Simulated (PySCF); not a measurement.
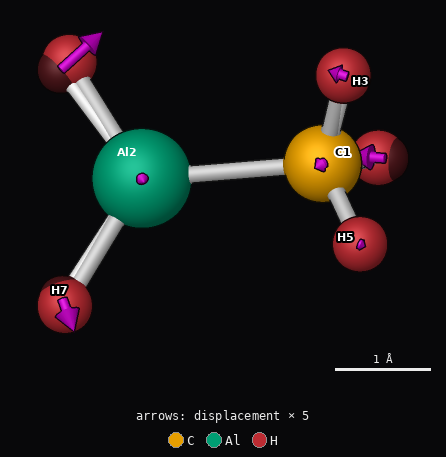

This is a relaxation of CH5Al. The starting structure is drawn faded, the final one solid; purple arrows show the displacements, 5 times their true length. The two geometries are superimposed by the best rigid fit.

Style: ball-and-stick. Shown at a tilt.

The start comes from GFN2-xTB.

Theory: PySCF 2.14.0, density-fitted response routines, PBE0-D3(BJ)/def2-SVP geometry optimisation, gas phase. 

Q: What happened in the run?

A: An H atom moves most after the best rigid fit: 0.13 Å. Largest moves by element: H 0.13 Å, C 0.03 Å, Al 0.02 Å. Near-neighbour distances that change, for instance: Al–H 1.551 → 1.594 Å, Al–C 1.985 → 1.956 Å, C–H 1.097 → 1.105 Å. Among the angles between lasting bonds that change: H–Al–H 112.5° → 118.7°, C–Al–H 124.2° → 119.8°, Al–C–H 113.2° → 109.7°. After 4 geometry steps the energy has fallen by 5.81 kJ/mol. The largest force component goes from 0.78 to 0.015 eV/Å.

Run time: the PBE0-D3(BJ)/def2-SVP geometry optimisation behind this (7 atoms in its input) took 8.2 s of wall time on one thread (processor not recorded).
